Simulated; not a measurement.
# Run report: PHS, geometry relaxation

The run: geometry relaxation of PHS, SMILES P=S. Method and program: RHF-CCSD(T), frozen core/cc-pV(T+d)Z.

Figures and captions count atoms from 1; the log counts them from 0 in places.

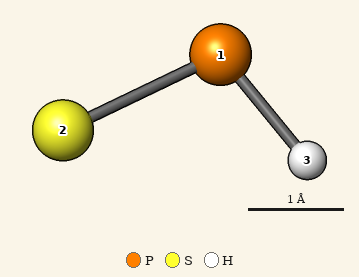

**Figure 1.** The input geometry (ball-and-stick view, seen at an oblique angle; atoms are numbered from 1 in the order of the input). Bond lengths as drawn: H–P 1.44 Å and P–S 1.92 Å.

## Input file
```yaml
crystal:
  periodic: [false, false, false]
  atoms:
    - { symbol: P, position_ang: [-0.86321213, 0.39848602, 0.00010953] }
    - { symbol: S, position_ang: [0.90329857, -0.35590735, -0.00049836] }
    - { symbol: H, position_ang: [-1.69250644, -0.78214866, 0.00984883] }
basis:
  gaussian: { orbitals: "cc-pV(T+d)Z.json" }
correlation:
  method: ccsd_t
relax:
  f_tol: 0.002
  max_steps: 40
```

Run as:
```bash
dft run input.yaml --threads 2 --pin off --max-ram 5120MiB --backend cpu --events-out ev --progress --plain --runs-dir out
```

## What the program printed
```
The last accepted step is kept in [file] (removed where the run ends without a failure and the disk answers)
Engine: dft, x86_64-unknown-linux-gnu
Functional definition: HF
  exchange = exact_x
  correlation = 0
596 factors; integrals over basis functions are off by at most 4.0e-4 eV
mean field evaluation 1: about -20104.7936 eV, gradient 1.4e1 eV
mean field evaluation 2: about -20104.7936 eV, gradient 1.4e1 eV
mean field evaluation 4: about -20105.6200 eV, gradient 1.9e0 eV
mean field evaluation 8: about -20105.6427 eV, gradient 2.2e-4 eV
mean field evaluation 16: about -20105.6426 eV, gradient 1.3e-1 eV
mean field -20105.64267927 eV, -738.8687403691 hartree, gradient 2.5e-6 eV, S^2 0.000000; 0 other end points of the search recorded, 0 dependent functions left out; unrestricted orbitals would lower it
mean field evaluation 32: about -20105.6175 eV, gradient 3.1e0 eV
10 core orbitals not correlated: weight in the atoms' cores, before any rotation towards them, 1.000 or more for the frozen orbitals, at most 0.000 for the correlated occupied ones
reference -20105.64267927 eV, -738.8687403691 hartree; 6, 6 occupied and 76, 76 virtual orbitals, 596 factors
second order -8.54300934 eV of doubles, -0.00000000 eV of singles
cycle   1  -8.97580661 eV  change   -4.3e-1 eV  update   8.7e-2
cycle   2  -9.27948904 eV  change   -3.0e-1 eV  update   3.0e-2
cycle   3  -9.35488229 eV  change   -7.5e-2 eV  update   1.6e-2
cycle   4  -9.34881994 eV  change    6.1e-3 eV  update   4.8e-3
cycle   5  -9.34911439 eV  change   -2.9e-4 eV  update   2.4e-3
cycle   6  -9.34924243 eV  change   -1.3e-4 eV  update   8.0e-4
cycle   7  -9.34922095 eV  change    2.1e-5 eV  update   2.4e-4
cycle   8  -9.34930480 eV  change   -8.4e-5 eV  update   8.5e-5
cycle   9  -9.34928783 eV  change    1.7e-5 eV  update   2.8e-5
cycle  10  -9.34928427 eV  change    3.6e-6 eV  update   1.0e-5
cycle  11  -9.34929017 eV  change   -5.9e-6 eV  update   3.6e-6
cycle  12  -9.34928846 eV  change    1.7e-6 eV  update   1.3e-6
perturbative correction -0.53574769 eV, -0.0196883646 hartree
the calculation of the forces begins
relax step   1: F+E_penalty+E_count = -20115.52771543 eV  Δ(F+E_penalty+E_count) = +0.000e0 eV  max|allowed force component| = 6.970e-1 eV/Å  Δτ_max = 0.0000 Å  (59 SCF iters, accepted)
these checks for a lower state are left out or cut short: starts, cluster_reference, orbital_swaps, neighbouring_geometries, increment
596 factors; integrals over basis functions are off by at most 4.0e-4 eV
mean field -20105.61753735 eV, -738.8678164207 hartree, gradient 1.4e-6 eV, S^2 0.000000; 0 other end points of the search recorded, 0 dependent functions left out; unrestricted orbitals would lower it
10 core orbitals not correlated: weight in the atoms' cores, before any rotation towards them, 1.000 or more for the frozen orbitals, at most 0.000 for the correlated occupied ones
reference -20105.61753735 eV, -738.8678164207 hartree; 6, 6 occupied and 76, 76 virtual orbitals, 596 factors
second order -8.56989990 eV of doubles, -0.00000000 eV of singles
cycle   1  -8.99156205 eV  change   -4.2e-1 eV  update   8.9e-2
cycle   2  -9.29848243 eV  change   -3.1e-1 eV  update   3.1e-2
cycle   3  -9.37915766 eV  change   -8.1e-2 eV  update   1.7e-2
cycle   4  -9.37287827 eV  change    6.3e-3 eV  update   5.1e-3
cycle   5  -9.37324455 eV  change   -3.7e-4 eV  update   2.6e-3
cycle   6  -9.37340257 eV  change   -1.6e-4 eV  update   8.8e-4
cycle   7  -9.37337611 eV  change    2.6e-5 eV  update   2.7e-4
cycle   8  -9.37346919 eV  change   -9.3e-5 eV  update   9.4e-5
cycle   9  -9.37344919 eV  change    2.0e-5 eV  update   3.1e-5
cycle  10  -9.37344471 eV  change    4.5e-6 eV  update   1.1e-5
cycle  11  -9.37345147 eV  change   -6.8e-6 eV  update   4.0e-6
cycle  12  -9.37344981 eV  change    1.7e-6 eV  update   1.4e-6
perturbative correction -0.54481876 eV, -0.0200217200 hartree
the calculation of the forces begins
relax step   2: F+E_penalty+E_count = -20115.53580592 eV  Δ(F+E_penalty+E_count) = -8.090e-3 eV  max|allowed force component| = 8.577e-2 eV/Å  Δτ_max = 0.0206 Å  (37 SCF iters, accepted)
these checks for a lower state are left out or cut short: starts, cluster_reference, orbital_swaps, neighbouring_geometries, increment
596 factors; integrals over basis functions are off by at most 3.9e-4 eV
mean field -20105.61756696 eV, -738.8678175087 hartree, gradient 1.4e-6 eV, S^2 0.000000; 0 other end points of the search recorded, 0 dependent functions left out; unrestricted orbitals would lower it
10 core orbitals not correlated: weight in the atoms' cores, before any rotation towards them, 1.000 or more for the frozen orbitals, at most 0.000 for the correlated occupied ones
reference -20105.61756696 eV, -738.8678175087 hartree; 6, 6 occupied and 76, 76 virtual orbitals, 596 factors
second order -8.57093473 eV of doubles, -0.00000000 eV of singles
cycle   1  -8.99284006 eV  change   -4.2e-1 eV  update   8.9e-2
cycle   2  -9.29971812 eV  change   -3.1e-1 eV  update   3.1e-2
cycle   3  -9.37995264 eV  change   -8.0e-2 eV  update   1.7e-2
cycle   4  -9.37370905 eV  change    6.2e-3 eV  update   5.1e-3
cycle   5  -9.37408607 eV  change   -3.8e-4 eV  update   2.6e-3
cycle   6  -9.37424235 eV  change   -1.6e-4 eV  update   8.7e-4
cycle   7  -9.37421640 eV  change    2.6e-5 eV  update   2.7e-4
cycle   8  -9.37430906 eV  change   -9.3e-5 eV  update   9.4e-5
cycle   9  -9.37428913 eV  change    2.0e-5 eV  update   3.1e-5
cycle  10  -9.37428443 eV  change    4.7e-6 eV  update   1.1e-5
cycle  11  -9.37429102 eV  change   -6.6e-6 eV  update   4.0e-6
cycle  12  -9.37429009 eV  change    9.4e-7 eV  update   1.5e-6
perturbative correction -0.54467578 eV, -0.0200164659 hartree
the calculation of the forces begins
relax step   3: F+E_penalty+E_count = -20115.53653283 eV  Δ(F+E_penalty+E_count) = -7.269e-4 eV  max|allowed force component| = 5.363e-2 eV/Å  Δτ_max = 0.0123 Å  (38 SCF iters, accepted)
these checks for a lower state are left out or cut short: starts, cluster_reference, orbital_swaps, neighbouring_geometries, increment
596 factors; integrals over basis functions are off by at most 3.9e-4 eV
mean field evaluation 64: about -20105.6196 eV, gradient 1.5e-6 eV
mean field -20105.61964350 eV, -738.8678938201 hartree, gradient 1.5e-6 eV, S^2 0.000000; 0 other end points of the search recorded, 0 dependent functions left out; unrestricted orbitals would lower it
10 core orbitals not correlated: weight in the atoms' cores, before any rotation towards them, 1.000 or more for the frozen orbitals, at most 0.000 for the correlated occupied ones
reference -20105.61964350 eV, -738.8678938201 hartree; 6, 6 occupied and 76, 76 virtual orbitals, 596 factors
second order -8.56928927 eV of doubles, -0.00000000 eV of singles
cycle   1  -8.99163229 eV  change   -4.2e-1 eV  update   8.9e-2
cycle   2  -9.29829280 eV  change   -3.1e-1 eV  update   3.1e-2
cycle   3  -9.37838141 eV  change   -8.0e-2 eV  update   1.7e-2
cycle   4  -9.37213149 eV  change    6.2e-3 eV  update   5.1e-3
cycle   5  -9.37250328 eV  change   -3.7e-4 eV  update   2.6e-3
cycle   6  -9.37265724 eV  change   -1.5e-4 eV  update   8.7e-4
cycle   7  -9.37263474 eV  change    2.2e-5 eV  update   2.7e-4
cycle   8  -9.37272696 eV  change   -9.2e-5 eV  update   9.3e-5
cycle   9  -9.37270643 eV  change    2.1e-5 eV  update   3.1e-5
cycle  10  -9.37270208 eV  change    4.3e-6 eV  update   1.1e-5
cycle  11  -9.37270886 eV  change   -6.8e-6 eV  update   3.9e-6
cycle  12  -9.37270731 eV  change    1.6e-6 eV  update   1.4e-6
perturbative correction -0.54425834 eV, -0.0200011250 hartree
the calculation of the forces begins
relax step   4: F+E_penalty+E_count = -20115.53660914 eV  Δ(F+E_penalty+E_count) = -7.631e-5 eV  max|allowed force component| = 1.609e-3 eV/Å  Δτ_max = 0.0021 Å  (32 SCF iters, accepted)
596 factors; integrals over basis functions are off by at most 3.9e-4 eV
mean field evaluation 96: about -20100.9882 eV, gradient 7.9e-3 eV
mean field -20105.61964350 eV, -738.8678938201 hartree, gradient 1.5e-6 eV, S^2 0.000000; 1 other end points of the search recorded, 0 dependent functions left out; unrestricted orbitals would lower it
10 core orbitals not correlated: weight in the atoms' cores, before any rotation towards them, 1.000 or more for the frozen orbitals, at most 0.000 for the correlated occupied ones
reference -20105.61964350 eV, -738.8678938201 hartree; 6, 6 occupied and 76, 76 virtual orbitals, 596 factors
second order -8.56928927 eV of doubles, -0.00000000 eV of singles
cycle   1  -8.99163229 eV  change   -4.2e-1 eV  update   8.9e-2
cycle   2  -9.29829280 eV  change   -3.1e-1 eV  update   3.1e-2
cycle   3  -9.37838141 eV  change   -8.0e-2 eV  update   1.7e-2
cycle   4  -9.37213149 eV  change    6.2e-3 eV  update   5.1e-3
cycle   5  -9.37250328 eV  change   -3.7e-4 eV  update   2.6e-3
cycle   6  -9.37265724 eV  change   -1.5e-4 eV  update   8.7e-4
cycle   7  -9.37263473 eV  change    2.3e-5 eV  update   2.7e-4
cycle   8  -9.37272692 eV  change   -9.2e-5 eV  update   9.3e-5
cycle   9  -9.37270643 eV  change    2.0e-5 eV  update   3.1e-5
cycle  10  -9.37270209 eV  change    4.3e-6 eV  update   1.1e-5
cycle  11  -9.37270883 eV  change   -6.7e-6 eV  update   3.9e-6
cycle  12  -9.37270731 eV  change    1.5e-6 eV  update   1.4e-6
```

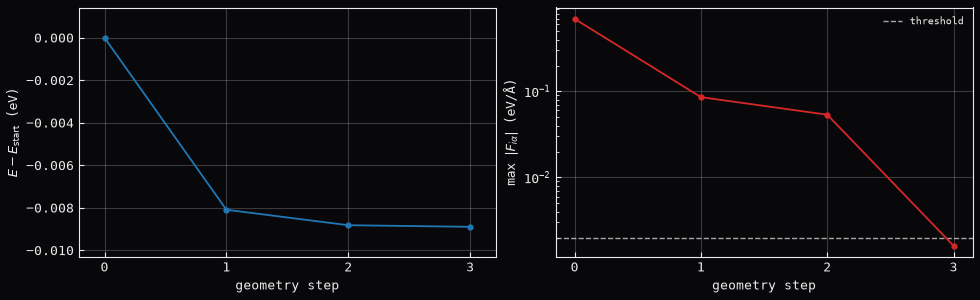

**Figure 2.** Progress of the relaxation, step by step (the first geometry is step 0 here and step 1 in the log). The largest move after the best rigid fit is that of S2, 0.014 Å. By element the largest moves are S 0.014 Å, P 0.012 Å, H 0.003 Å. Distances before and after: P1–S2 1.921 → 1.946 Å, P1–H3 1.443 → 1.435 Å. The energy falls by 0.009 eV in 3 geometry steps. The largest force component goes from 0.7 to 0.0016 eV/Å. (Atoms are counted from 1 in the order of the input.)

```
perturbative correction -0.54425833 eV, -0.0200011247 hartree
the calculation of the forces begins
Total energy: -20115.53660914 eV, -739.2323355855 hartree
Atom 0 at    -0.875118     0.399240     0.000140 Å, force    -0.000547    -0.001609     0.000012 eV/Å
Atom 1 at     0.916380    -0.359461    -0.000515 Å, force    -0.000213     0.000223    -0.000001 eV/Å
Atom 2 at    -1.693682    -0.779349     0.009835 Å, force     0.000761     0.001386    -0.000011 eV/Å
Dipole moment:    -0.269856    -0.009630     0.000862 e Å
```

## Trajectory as extended XYZ (Å, eV, eV/Å), 4 frames, from step=1 to step=4
```
3
Properties=species:S:1:pos:R:3:forces:R:3 step=1 energy=-20115.52772
P    -0.8632    0.3985    0.0001   -0.6970   0.1409   0.0012
S     0.9033   -0.3559   -0.0005    0.6532  -0.2548  -0.0004
H    -1.6925   -0.7821    0.0098    0.0438   0.1139  -0.0008
3
Properties=species:S:1:pos:R:3:forces:R:3 step=2 energy=-20115.53581
P    -0.8718    0.3945    0.0002   -0.0268   0.0086   0.0000
S     0.9239   -0.3553   -0.0006   -0.0590  -0.0242   0.0003
H    -1.7046   -0.7788    0.0099    0.0858   0.0156  -0.0004
3
Properties=species:S:1:pos:R:3:forces:R:3 step=3 energy=-20115.53653
P    -0.8756    0.4013    0.0001    0.0045  -0.0536   0.0003
S     0.9156   -0.3604   -0.0005   -0.0115   0.0170  -0.0001
H    -1.6924   -0.7805    0.0098    0.0071   0.0367  -0.0002
3
Properties=species:S:1:pos:R:3:forces:R:3 step=4 energy=-20115.53661
P    -0.8751    0.3992    0.0001   -0.0005  -0.0016   0.0000
S     0.9164   -0.3595   -0.0005   -0.0002   0.0002   0.0000
H    -1.6937   -0.7793    0.0098    0.0008   0.0014   0.0000
```

## Results in brief

- outcome: converged
- total energy: −20115.5366 eV
- mean-field energy: −20105.6196 eV
- CCSD correlation: −9.3727 eV
- (T) correction: −0.5443 eV
- T1 diagnostic: 0.018
- SCF solution under orbital rotations: stable within restricted orbitals
- largest force (length of the vector) at the end: 0.002 eV/Å
- hardware: 2 threads of Oxide Virtual Turin-like (Zen 5), 32 GiB of memory available, shared host
- wall time: 26 s (CPU time 47 s)
- peak memory: 0.37 GiB
